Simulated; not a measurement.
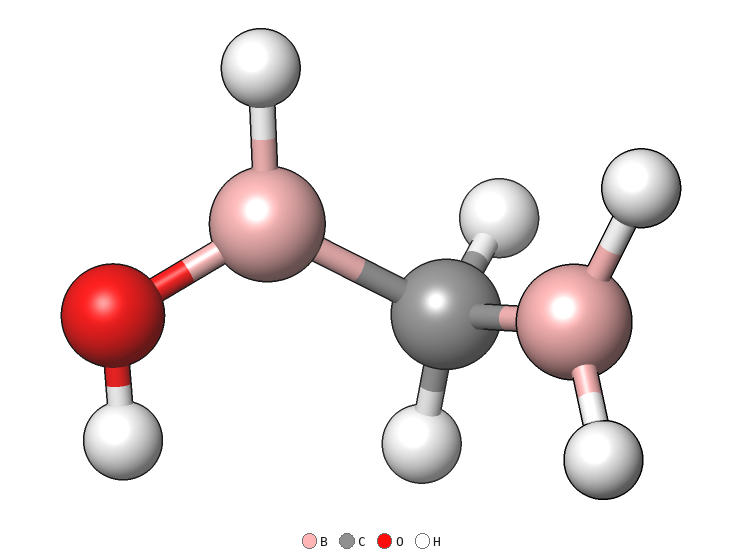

Starting geometry of the run.

Input:

```yaml
crystal:
  periodic: [false, false, false]
  atoms:
    - {symbol: B, position_ang: [-1.348786, 0.618759, -0.011046]}
    - {symbol: C, position_ang: [-0.358055, -0.537147, -0.267143]}
    - {symbol: B, position_ang: [0.962137, -0.213914, 0.535955]}
    - {symbol: O, position_ang: [2.117123, 0.148811, -0.066390]}
    - {symbol: H, position_ang: [-1.577270, 1.438692, -0.854314]}
    - {symbol: H, position_ang: [-1.869894, 0.742002, 1.060042]}
    - {symbol: H, position_ang: [-0.153893, -0.725992, -1.324537]}
    - {symbol: H, position_ang: [-0.738011, -1.443894, 0.223771]}
    - {symbol: H, position_ang: [0.995101, -0.270186, 1.731675]}
    - {symbol: H, position_ang: [2.054550, 0.191669, -1.025014]}
basis:
  gaussian: {orbitals: "6-31G*"}
hamiltonian: {xc: {name: BLYP}, dispersion: d3bjatm}
md: {timestep: 0.5 fs, n_steps: 30, ensemble: nvt_nose_hoover, temperature: 500, initial_velocities: maxwell_boltzmann, seed: 45}
```

Command:

```sh
dft run in.yaml --threads 2 --pin off --events-out ev --progress --plain --max-ram 4352MiB
```

Output (its end):

```
mean field -4532.75395604 eV, -166.5756354736 hartree, gradient 2.4e-5 eV, S^2 0.000000; 1 other end points of the search recorded, 0 dependent functions left out
the calculation of the forces begins
reference -4532.75424493 eV, -166.5756460899 hartree; 15, 15 occupied and 57, 57 virtual orbitals, 856 factors
md step    30: t =    15.00 fs  T =   329.8 K  F+E_penalty+E_count = -4533.07400950 eV  E_kin = 0.341034 eV  conserved = -4532.73563338 eV  (27 SCF iters, 3 dispersion substeps)
Total energy: -4533.07429839 eV, -166.5874078377 hartree
Atom 0 at    -1.407392     0.637098    -0.042595 Å, force     0.158464    -0.274364     0.249916 eV/Å
Atom 1 at    -0.393316    -0.529102    -0.252008 Å, force     0.699665    -0.575636    -0.593514 eV/Å
Atom 2 at     0.970439    -0.249941     0.581270 Å, force     1.688208     0.590947    -2.030316 eV/Å
Atom 3 at     2.173364     0.165612    -0.083329 Å, force    -1.754119    -0.570873     0.545318 eV/Å
Atom 4 at    -1.597809     1.473120    -0.876815 Å, force     0.017278     0.054943    -0.177966 eV/Å
Atom 5 at    -1.971966     0.759712     1.013133 Å, force     0.001492    -0.013601     0.015102 eV/Å
Atom 6 at    -0.142539    -0.787715    -1.358334 Å, force    -0.312293     0.390404     1.461763 eV/Å
Atom 7 at    -0.673695    -1.461202     0.305692 Å, force    -0.290564     0.272189    -0.391637 eV/Å
Atom 8 at     1.143909    -0.480785     1.728212 Å, force    -0.212587     0.092453     0.426375 eV/Å
Atom 9 at     2.019652     0.256340    -1.059391 Å, force     0.004456     0.033539     0.494960 eV/Å
Dipole moment:    -0.042892    -0.142553    -0.307219 e Å
```

The run converged.

Run time: the run behind this (10 atoms in its input) took 27 s on 2 threads of Arm Neoverse V2. The host was shared, and the program was a development build.
